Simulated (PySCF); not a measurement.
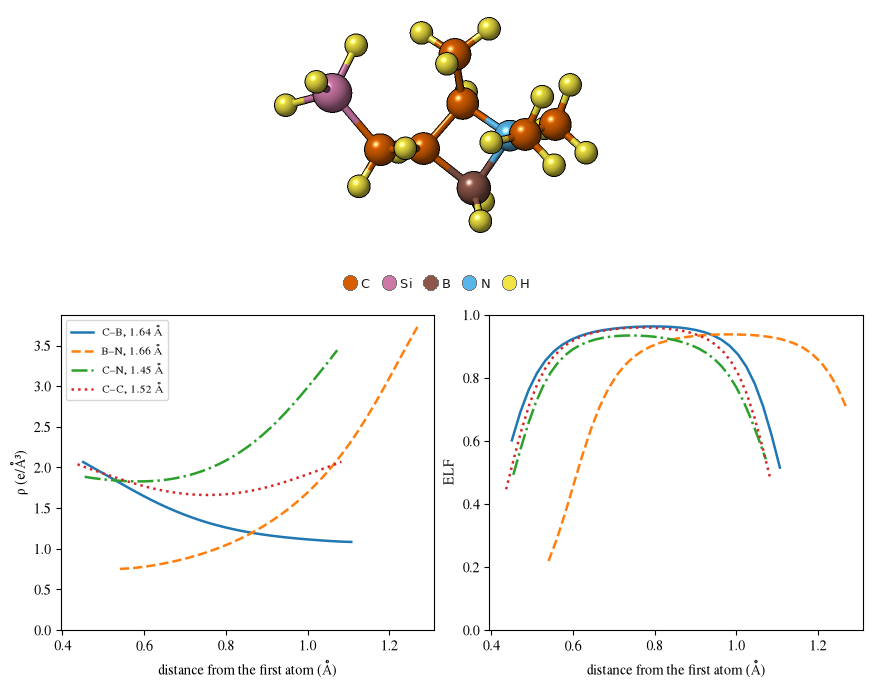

*C6H18BNSi. Total electron density and electron localisation function along straight lines between neighbouring atoms. The curves leave out the atomic cores. The structure is drawn too.*

Geometry: GFN2-xTB.

Computed with PBE0/pcSseg-1, SCF density, gas phase, non-relativistic (PySCF 2.14.0).

| atom | x (Å) | y (Å) | z (Å) |
| --- | --- | --- | --- |
| C | -0.0878 | 1.2094 | 1.4078 |
| C | -0.0760 | 0.0101 | 0.4747 |
| C | 0.6656 | 0.1020 | -0.8586 |
| C | 2.0827 | -0.4644 | -0.8664 |
| Si | 3.3401 | 0.4499 | 0.2222 |
| B | -0.5585 | -0.7803 | -1.4998 |
| N | -1.3909 | -0.3764 | -0.1173 |
| C | -2.2925 | 0.7423 | -0.3498 |
| C | -2.0918 | -1.4247 | 0.6067 |
| H | -0.3342 | 2.1279 | 0.8808 |
| H | 0.9043 | 1.3271 | 1.8362 |
| H | -0.7948 | 1.0705 | 2.2259 |
| H | 0.2878 | -0.8604 | 1.0281 |
| H | 0.7050 | 1.1411 | -1.1983 |
| H | 2.4328 | -0.4533 | -1.9014 |
| H | 2.0426 | -1.5180 | -0.5787 |
| H | 4.7047 | 0.0550 | -0.1349 |
| H | 3.1340 | 0.1267 | 1.6419 |
| H | 3.2057 | 1.9014 | 0.0629 |
| H | -0.3766 | -1.9535 | -1.4935 |
| H | -1.1229 | -0.3751 | -2.4604 |
| H | -1.7668 | 1.5286 | -0.8835 |
| H | -2.6955 | 1.1396 | 0.5857 |
| H | -3.1182 | 0.4030 | -0.9747 |
| H | -1.4429 | -2.2913 | 0.7121 |
| H | -2.9750 | -1.7281 | 0.0454 |
| H | -2.4008 | -1.0825 | 1.5992 |

Question: Compare the contacts.

Answer: C–B (1.64 Å): ρ at the midpoint is about 1.2 e/Å³; the ELF peaks at about 0.95 between the atoms; localised, covalent bonding.
B–N (1.66 Å): the density is about 1.1 e/Å³ at the midpoint; the ELF peaks at about 0.95 between the atoms; a shared but strongly polarised pair.
C–N (1.45 Å): ρ at the midpoint is about 1.9 e/Å³; the ELF peaks at about 0.95 between the atoms; a shared electron pair.
C–C (1.52 Å): ρ is about 1.7 e/Å³ halfway; the ELF peaks at about 0.95 between the atoms; a shared electron pair.

Timing: the PBE0/pcSseg-1 NMR shielding run behind this (27 atoms in its input) needed 2.5 min of wall time on one thread of Arm Neoverse N1, with a peak memory of 1.2 GiB. The host was shared with other jobs, which can slow a run.
